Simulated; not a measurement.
**Frequency calculation of SnNH2F**

- system: SnNH2F
- method: SVWN5/def2-TZVP, RKS, core potentials def2-TZVP

The geometry was optimised with SVWN5/def2-TZVP. Figures and captions count atoms from 1; the log counts them from 0 in places.

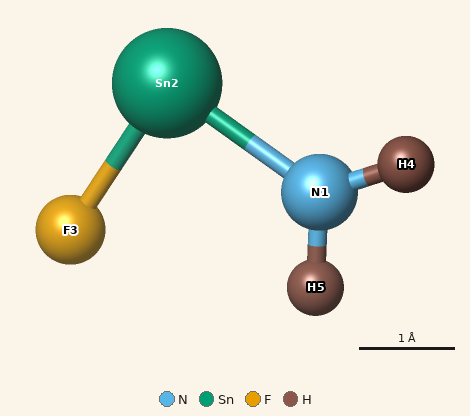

Figure 1. The input geometry (ball-and-stick view, seen at a tilt; atoms are numbered from 1 in the order of the input). Sticks mark near contacts. Bond lengths as drawn: F–Sn 1.95 Å, H–N 1.02 Å and N–Sn 2.00 Å.

Key numbers

| quantity | value |
| --- | --- |
| outcome | converged |
| total energy | −368.823889 hartree |
| basis functions | 124 |
| largest force | 0.001 eV/Å |
| zero-point energy | 0.025595 hartree |
| dipole moment | 2.87 D |
| wavenumbers, lowest and highest | 174 and 3572 cm⁻¹ |
| hardware | 1 thread of Arm Neoverse V2, 112 GiB of memory available, shared host |
| wall time | 37 s |
| peak memory | 0.12 GiB |

Input
```yaml
crystal:
  periodic: [false, false, false]
  atoms:
    - symbol: "N"
      position_ang: [-0.301502, 0.497689, -0.381694]
    - symbol: Sn
      position_ang: [0.338882, -0.050939, 1.429221]
    - symbol: F
      position_ang: [0.953445, -1.759971, 0.724774]
    - symbol: H
      position_ang: [-0.751274, 1.375205, -0.638390]
    - symbol: H
      position_ang: [-0.189650, -0.135684, -1.175412]
basis:
  gaussian:
    orbitals: def2-TZVP
hamiltonian:
  xc: {name: SVWN5}
phonons:
  temperatures:
    t_min: 298.15
    t_max: 298.15
    t_step: 1
```

Launched with:
```bash
dft run job.yaml --threads 1 --pin off --max-ram 3480MiB --events-out events.jsonl --progress --plain --runs-dir runs
```

Output
```
Functional definition: SVWN5
  name "SVWN5"
  exchange = slater_x
  correlation = vwn5_c
787 factors; their error is unknown
mean field evaluation 1: about -10021.8711 eV, gradient 8.8e1 eV
mean field evaluation 2: about -9923.5246 eV, gradient 2.0e2 eV
mean field evaluation 4: about -10035.9216 eV, gradient 1.3e1 eV
mean field evaluation 8: about -10036.2177 eV, gradient 1.0e-1 eV
mean field evaluation 16: about -10036.2093 eV, gradient 3.0e-3 eV
mean field -10036.20925685 eV, -368.8238874021 hartree, gradient 2.9e-5 eV, S^2 0.000000; 0 other end points of the search recorded, 0 dependent functions left out
the calculation of the forces begins
reference -10036.20929266 eV, -368.8238887182 hartree; 20, 20 occupied and 104, 104 virtual orbitals, 787 factors
these checks for a lower state are left out or cut short: stability, starts, cluster_reference, orbital_swaps, neighbouring_geometries, increment
787 factors; their error is unknown
mean field -10036.20921656 eV, -368.8238859216 hartree, gradient 3.0e-6 eV, S^2 0.000000; 0 other end points of the search recorded, 0 dependent functions left out
[... from here on the field's lines of each further geometry are left out, up to the last ...]
the calculation of the forces begins
reference -10036.20921001 eV, -368.8238856809 hartree; 20, 20 occupied and 104, 104 virtual orbitals, 787 factors
these checks for a lower state are left out or cut short: stability, starts, cluster_reference, orbital_swaps, neighbouring_geometries, increment
787 factors; their error is unknown
mean field -10036.20917331 eV, -368.8238843322 hartree, gradient 3.0e-6 eV, S^2 0.000000; 0 other end points of the search recorded, 0 dependent functions left out
the calculation of the forces begins
reference -10036.20920912 eV, -368.8238856483 hartree; 20, 20 occupied and 104, 104 virtual orbitals, 787 factors
Total energy: -10036.20929266 eV, -368.8238887182 hartree
Atom 0 at    -0.301502     0.497689    -0.381694 Å, force    -0.000110     0.000127    -0.000771 eV/Å
Atom 1 at     0.338882    -0.050939     1.429221 Å, force     0.000095    -0.000093    -0.000070 eV/Å
Atom 2 at     0.953445    -1.759971     0.724774 Å, force    -0.000032    -0.000057     0.000183 eV/Å
Atom 3 at    -0.751274     1.375205    -0.638390 Å, force    -0.000103     0.000066     0.000381 eV/Å
Atom 4 at    -0.189650    -0.135684    -1.175412 Å, force     0.000150    -0.000042     0.000277 eV/Å
Dipole moment:    -0.241172     0.546968     0.020616 e Å
Vibrations: 174.29 374.69 454.82 564.67 593.26 617.25 1439.88 3443.98 3572.06 cm⁻¹, zero-point energy 0.696475 eV
```

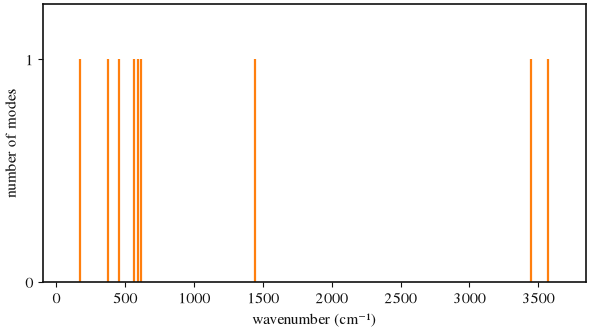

Figure 2. Harmonic vibrational wavenumbers from the force constants; neighbouring modes closer than 15 cm⁻¹ are counted in one stick. 9 modes from 174 to 3572 cm⁻¹, none imaginary.

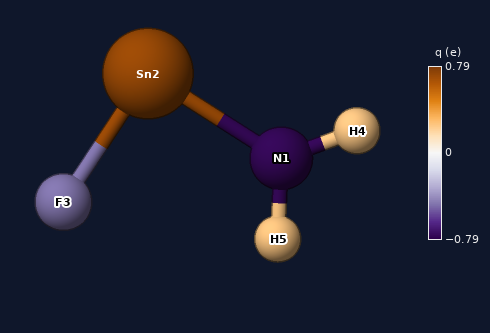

Figure 3. Mulliken charges, as the colour of each atom (ball-and-stick view, seen on its broad side; atoms are numbered from 1 in the order of the input; Mulliken charges depend strongly on the basis). By element: N −0.75, Sn +0.70, F −0.46 and H +0.25 to +0.26 e.
